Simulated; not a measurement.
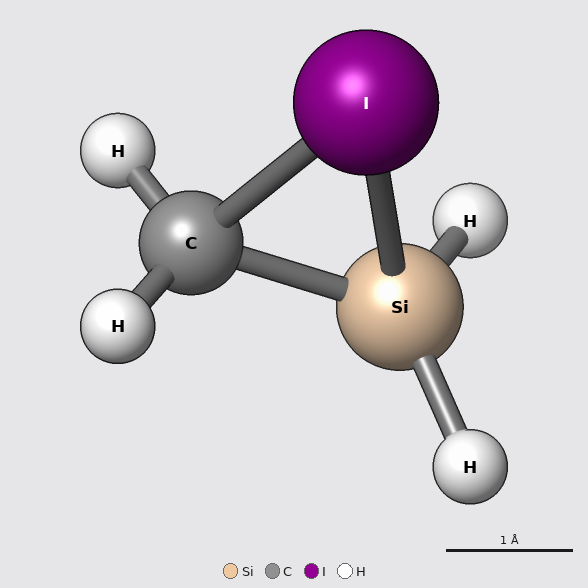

Ball-and-stick drawing of a structure. Every bond is drawn as one stick, whatever its order.

Charge +1, singlet. Computed geometry: PBE0-D4/def2-TZVP optimisation. No frequency run is at hand to confirm it as a minimum.

### Give the formula.

CH4ISi(+), 7 atoms: 1 carbon, 4 hydrogen, 1 iodine and 1 silicon.

### Count the bonded pairs by element.

2 Si–H, 2 C–H, 1 C–Si, 1 C–I, 1 I–Si. Sticks follow a distance rule.

### How many sets of symmetry-equivalent atoms are there?

5: 1 Si, 1 C, 1 I, 2 H, 2 H.

### Give the symmetry (Schoenflies symbol).

Cs.

A run of the PBE0-D4/def2-TZVP calculation behind this (7 atoms in its input) took 22 s (wall time) on 2 threads of Arm Neoverse V2. The host was shared, so the time is rough. The program was a development build.
